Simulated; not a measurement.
Geometry relaxation, with input and output: GaN$_{2}$H$_{5}$BrCl (part 1 of 2)

GaN$_{2}$H$_{5}$BrCl, computed with RKS PBE-D4/def2-SVP.

The input holds or restrains some coordinates. It belongs to a series of runs on one base structure; here: pulled along the bonds that form and break, towards end B. Figures and captions count atoms from 1; the log counts them from 0 in places.

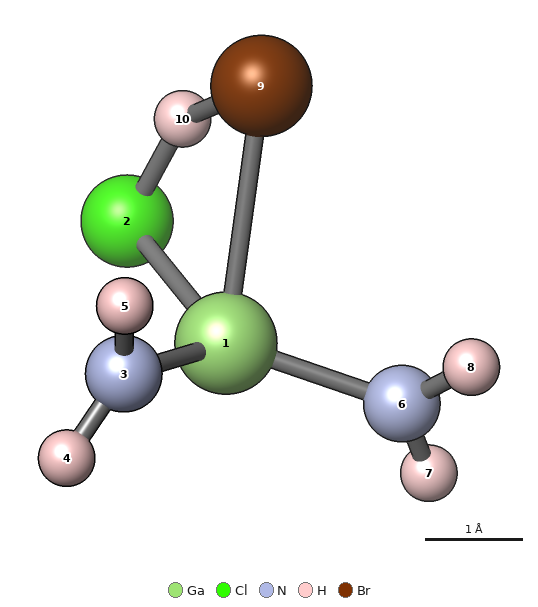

**Figure 1.** The input geometry (ball-and-stick view, seen at a tilt; atoms are numbered from 1 in the order of the input). Sticks mark near contacts. Bond lengths as drawn: Br–Ga 2.72 Å, Br–H 1.71 Å, Cl–Ga 2.59 Å, Cl–H 1.53 Å, Ga–N 1.93 Å and H–N 1.06 Å.

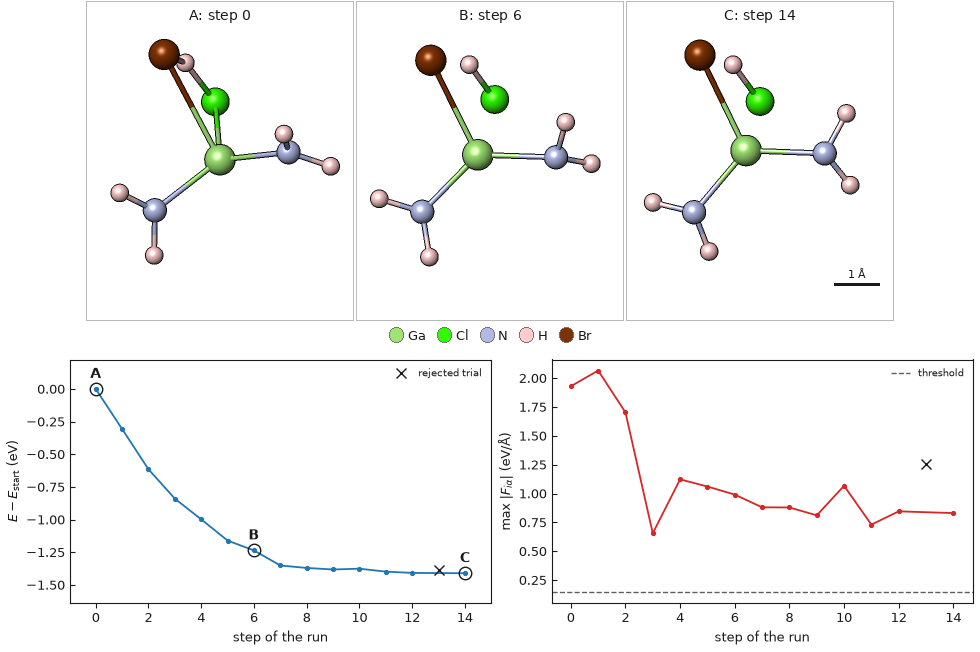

**Figure 2.** Frames of the restrained relaxation (ball-and-stick view, seen at a tilt) above the curves, on which the letters mark them (the first geometry is step 0 here and step 1 in the log).

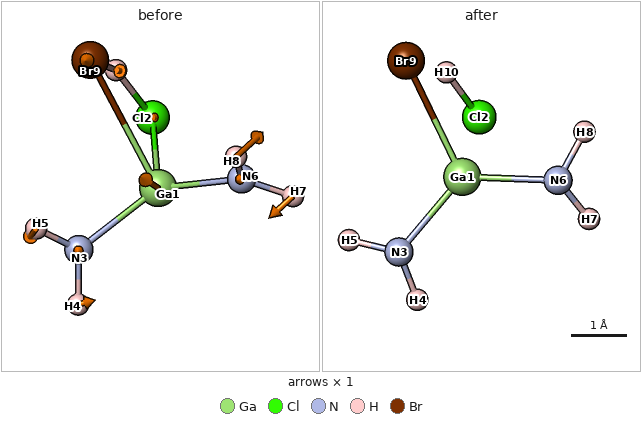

**Figure 3.** Before (left) and after (right) the restrained relaxation, at one scale (ball-and-stick view, seen at a tilt). The orange arrows give the displacements, at true length. H8 moves most after the best rigid fit: 1.07 Å. Largest moves by element: H 1.07 Å, Ga 0.94 Å, Br 0.68 Å, N 0.20 Å, Cl 0.17 Å. Distances before and after: Br9–H10 1.707 → 2.745 Å, Ga1–Cl2 2.590 → 3.437 Å, Ga1–Br9 2.720 → 2.401 Å, Cl2–H10 1.529 → 1.340 Å. Bonds break: Br9–H10 (1.71 → 2.75 Å), Ga1–Cl2 (2.59 → 3.44 Å). Among the angles that change: N3–Ga1–Br9 96.8° → 114.3°, N6–Ga1–Br9 101.3° → 115.1°, H7–N6–H8 120.0° → 109.2°. Over 14 geometry steps the energy falls by 1.410 eV. The largest force component goes from 1.9 to 0.83 eV/Å. The line search rejected the trial step at point 13 (counted from 0) and went back. (Atoms are counted from 1 in the order of the input.)

The input and output of the run follow.

### Input
```yaml
crystal:
  periodic: [false, false, false]
  atoms:
    - { symbol: Ga, position_ang: [0.0, 0.0, 0.0] }
    - { symbol: Cl, position_ang: [0.0, 0.0, 2.59] }
    - { symbol: "N", position_ang: [1.6714, 0.0, -0.965] }
    - { symbol: H, position_ang: [2.138, -0.9179, -1.2168] }
    - { symbol: H, position_ang: [2.1227, 0.9179, -1.2432] }
    - { symbol: "N", position_ang: [-1.6714, 0.0, -0.965] }
    - { symbol: H, position_ang: [-2.3403, -0.8164, -0.8664] }
    - { symbol: H, position_ang: [-1.9204, 0.8164, -1.5936] }
    - { symbol: Br, position_ang: [0.1219, 2.5784, 0.8577] }
    - { symbol: H, position_ang: [0.0692, 1.4628, 2.1491] }
basis:
  gaussian: { orbitals: def2-SVP }
hamiltonian:
  xc: pbe
  dispersion: d4
relax:
  f_tol: 0.15
  max_steps: 25
  restrain:
    - { distance: [0, 8], at: 2.42, k: 30.0 }
    - { distance: [9, 1], at: 1.37, k: 30.0 }
    - { distance: [0, 1], at: 3.44, k: 30.0 }
    - { distance: [9, 8], at: 2.75, k: 30.0 }
```

Launched with:
```bash
dft run input.yaml --threads 4 --pin off --max-ram 5120MiB --backend cpu --events-out ev --progress --plain --runs-dir out
```

### Log
```
The last accepted step is kept in [file] (removed where the run ends without a failure and the disk answers)
Engine: dft, x86_64-unknown-linux-gnu
Functional definition: PBE
  parameter kappa = 0.804
  parameter beta = 0.06672455060314922
  exchange = pbe_x(kappa = kappa, mu = beta*pi^2/3)
  correlation = pbe_c(beta = beta)
1529 factors; their error is unknown
mean field evaluation 1: about -137943.9599 eV, gradient 9.3e1 eV
mean field evaluation 2: about -137825.4754 eV, gradient 2.0e2 eV
mean field evaluation 4: about -137960.2698 eV, gradient 1.9e1 eV
mean field evaluation 8: about -137961.2964 eV, gradient 4.4e-1 eV
mean field evaluation 16: about -137961.1834 eV, gradient 1.2e-3 eV
mean field -137961.18337581 eV, -5069.9799756122 hartree, gradient 3.7e-5 eV, S^2 0.000000; 0 other end points of the search recorded, 0 dependent functions left out
the calculation of the forces begins
reference -137961.18341842 eV, -5069.9799771780 hartree; 51, 51 occupied and 84, 84 virtual orbitals, 1529 factors
relax step   1: F+E_penalty+E_count = -137961.45887412 eV  Δ(F+E_penalty+E_count) = +0.000e0 eV  max|allowed force component| = 1.929e0 eV/Å  E_restraint = 28.87558155 eV  max|allowed force component, restraints' pulls added| = 2.685e1 eV/Å  Δτ_max = 0.0000 Å  (31 SCF iters, accepted)
  distance Ga 0 - Br 8 = 2.7200 Å
  distance H 9 - Cl 1 = 1.5294 Å
  distance Ga 0 - Cl 1 = 2.5900 Å
  distance H 9 - Br 8 = 1.7074 Å
these checks for a lower state are left out or cut short: starts, cluster_reference, orbital_swaps, neighbouring_geometries, increment
1529 factors; their error is unknown
mean field -137961.49627678 eV, -5069.9914745107 hartree, gradient 2.2e-5 eV, S^2 0.000000; 0 other end points of the search recorded, 0 dependent functions left out
[... from here on the field's lines of each further geometry are left out, up to the last ...]
relax step   2: F+E_penalty+E_count = -137961.76532733 eV  Δ(F+E_penalty+E_count) = -3.065e-1 eV  max|allowed force component| = 2.066e0 eV/Å  E_restraint = 12.03400419 eV  max|allowed force component, restraints' pulls added| = 1.807e1 eV/Å  Δτ_max = 0.1949 Å  (34 SCF iters, accepted)
relax step   3: F+E_penalty+E_count = -137962.07388805 eV  Δ(F+E_penalty+E_count) = -3.086e-1 eV  max|allowed force component| = 1.704e0 eV/Å  E_restraint = 2.80339342 eV  max|allowed force component, restraints' pulls added| = 9.110e0 eV/Å  Δτ_max = 0.1948 Å  (35 SCF iters, accepted)
relax step   4: F+E_penalty+E_count = -137962.29833698 eV  Δ(F+E_penalty+E_count) = -2.244e-1 eV  max|allowed force component| = 6.559e-1 eV/Å  E_restraint = 0.05180876 eV  max|allowed force component, restraints' pulls added| = 1.328e0 eV/Å  Δτ_max = 0.1980 Å  (34 SCF iters, accepted)
relax step   5: F+E_penalty+E_count = -137962.45700214 eV  Δ(F+E_penalty+E_count) = -1.587e-1 eV  max|allowed force component| = 1.123e0 eV/Å  E_restraint = 0.00564086 eV  max|allowed force component, restraints' pulls added| = 8.272e-1 eV/Å  Δτ_max = 0.1949 Å  (28 SCF iters, accepted)
relax step   6: F+E_penalty+E_count = -137962.61921684 eV  Δ(F+E_penalty+E_count) = -1.622e-1 eV  max|allowed force component| = 1.061e0 eV/Å  E_restraint = 0.00805600 eV  max|allowed force component, restraints' pulls added| = 7.026e-1 eV/Å  Δτ_max = 0.2000 Å  (34 SCF iters, accepted)
relax step   7: F+E_penalty+E_count = -137962.69486448 eV  Δ(F+E_penalty+E_count) = -7.565e-2 eV  max|allowed force component| = 9.910e-1 eV/Å  E_restraint = 0.01169065 eV  max|allowed force component, restraints' pulls added| = 9.420e-1 eV/Å  Δτ_max = 0.2000 Å  (28 SCF iters, accepted)
relax step   8: F+E_penalty+E_count = -137962.80998997 eV  Δ(F+E_penalty+E_count) = -1.151e-1 eV  max|allowed force component| = 8.809e-1 eV/Å  E_restraint = 0.01547632 eV  max|allowed force component, restraints' pulls added| = 2.484e-1 eV/Å  Δτ_max = 0.1999 Å  (34 SCF iters, accepted)
relax step   9: F+E_penalty+E_count = -137962.82866159 eV  Δ(F+E_penalty+E_count) = -1.867e-2 eV  max|allowed force component| = 8.795e-1 eV/Å  E_restraint = 0.01767804 eV  max|allowed force component, restraints' pulls added| = 4.519e-1 eV/Å  Δτ_max = 0.1997 Å  (28 SCF iters, accepted)
relax step  10: F+E_penalty+E_count = -137962.84058751 eV  Δ(F+E_penalty+E_count) = -1.193e-2 eV  max|allowed force component| = 8.114e-1 eV/Å  E_restraint = 0.02015367 eV  max|allowed force component, restraints' pulls added| = 1.701e-1 eV/Å  Δτ_max = 0.1171 Å  (29 SCF iters, accepted)
relax step  11: F+E_penalty+E_count = -137962.83445653 eV  Δ(F+E_penalty+E_count) = +6.131e-3 eV  max|allowed force component| = 1.067e0 eV/Å  E_restraint = 0.01059235 eV  max|allowed force component, restraints' pulls added| = 4.805e-1 eV/Å  Δτ_max = 0.0847 Å  (29 SCF iters, accepted)
relax step  12: F+E_penalty+E_count = -137962.85697060 eV  Δ(F+E_penalty+E_count) = -2.251e-2 eV  max|allowed force component| = 7.311e-1 eV/Å  E_restraint = 0.02395031 eV  max|allowed force component, restraints' pulls added| = 2.660e-1 eV/Å  Δτ_max = 0.1627 Å  (34 SCF iters, accepted)
relax step  13: F+E_penalty+E_count = -137962.86657666 eV  Δ(F+E_penalty+E_count) = -9.606e-3 eV  max|allowed force component| = 8.460e-1 eV/Å  E_restraint = 0.01865421 eV  max|allowed force component, restraints' pulls added| = 6.473e-2 eV/Å  Δτ_max = 0.1491 Å  (30 SCF iters, accepted)
relax step  14: F+E_penalty+E_count = -137962.84454050 eV  Δ(F+E_penalty+E_count) = +2.204e-2 eV  max|allowed force component| = 1.254e0 eV/Å  E_restraint = 0.00705970 eV  max|allowed force component, restraints' pulls added| = 9.812e-1 eV/Å  Δτ_max = 0.1513 Å  (29 SCF iters, rejected (line search))
the calculation of the forces begins
reference -137962.61430799 eV, -5070.0325613999 hartree; 51, 51 occupied and 84, 84 virtual orbitals, 1529 factors
relax step  15: F+E_penalty+E_count = -137962.86923667 eV  Δ(F+E_penalty+E_count) = -2.660e-3 eV  max|allowed force component| = 8.307e-1 eV/Å  E_restraint = 0.01936168 eV  max|allowed force component, restraints' pulls added| = 1.314e-1 eV/Å  Δτ_max = 0.0739 Å  (29 SCF iters, accepted)
  distance Ga 0 - Br 8 = 2.4012 Å
  distance H 9 - Cl 1 = 1.3399 Å
  distance Ga 0 - Cl 1 = 3.4372 Å
  distance H 9 - Br 8 = 2.7453 Å
1529 factors; their error is unknown
mean field evaluation 128: about -137821.9226 eV, gradient 1.9e2 eV
mean field -137962.61426644 eV, -5070.0325598729 hartree, gradient 2.3e-5 eV, S^2 0.000000; 1 other end points of the search recorded, 0 dependent functions left out
the calculation of the forces begins
reference -137962.61430799 eV, -5070.0325613999 hartree; 51, 51 occupied and 84, 84 virtual orbitals, 1529 factors
Total energy: -137962.86927822 eV, -5070.0419313831 hartree
Atom 0 at     0.043629     0.692995    -0.636193 Å, force    -0.014157     0.497852     0.261205 eV/Å
Atom 1 at    -0.101007    -0.061721     2.714017 Å, force     0.051890     0.830734    -0.274364 eV/Å
Atom 2 at     1.679464     0.049087    -1.130050 Å, force     0.074553    -0.119628     0.018351 eV/Å
Atom 3 at     1.794996    -0.966694    -1.230345 Å, force    -0.016809     0.131391     0.017498 eV/Å
Atom 4 at     2.492823     0.445369    -0.647488 Å, force    -0.066505    -0.018522    -0.030650 eV/Å
Atom 5 at    -1.607755     0.085858    -1.144368 Å, force    -0.004203    -0.030745     0.033748 eV/Å
Atom 6 at    -1.758855    -0.928892    -1.115081 Å, force     0.002230     0.058387    -0.009537 eV/Å
Atom 7 at    -2.399187     0.557449    -0.694007 Å, force     0.027504    -0.019075    -0.016731 eV/Å
Atom 8 at     0.082632     2.929909     0.235881 Å, force    -0.016794    -0.610430    -0.078285 eV/Å
Atom 9 at    -0.035639     1.237840     2.394433 Å, force    -0.037708    -0.719964     0.078764 eV/Å
Dipole moment:     0.004895    -0.487629     0.061408 e Å
```

### Trajectory as extended XYZ (Å, eV, eV/Å), 15 frames, from step=1 to step=15
```
10
Properties=species:S:1:pos:R:3:forces:R:3 step=1 energy=-137961.45887
Ga    0.0000    0.0000    0.0000    0.1005   1.9294  -1.5369
Cl    0.0000    0.0000    2.5900   -0.0705  -0.9460  -0.3646
N     1.6714    0.0000   -0.9650   -0.5694  -0.6458   0.3093
H     2.1380   -0.9179   -1.2168   -0.4098   1.6185   0.2342
H     2.1227    0.9179   -1.2432   -0.4132  -1.4910   0.6561
N    -1.6714    0.0000   -0.9650    0.3320  -0.9243   0.7424
H    -2.3403   -0.8164   -0.8664    0.7073   1.5343  -0.3456
H    -1.9204    0.8164   -1.5936    0.2989  -1.3158   0.9968
Br    0.1219    2.5784    0.8577    0.0190   0.1229  -0.3547
H     0.0692    1.4628    2.1491    0.0053   0.1180  -0.3370
```

Time and hardware: the PBE-D4/def2-SVP relaxation behind this (10 atoms in its input) took 26 s of wall time on 4 threads of Intel Xeon Platinum 8259CL (Skylake/Cascade Lake), with a peak memory of 0.25 GiB. The host was shared with other jobs. The program was a development build.
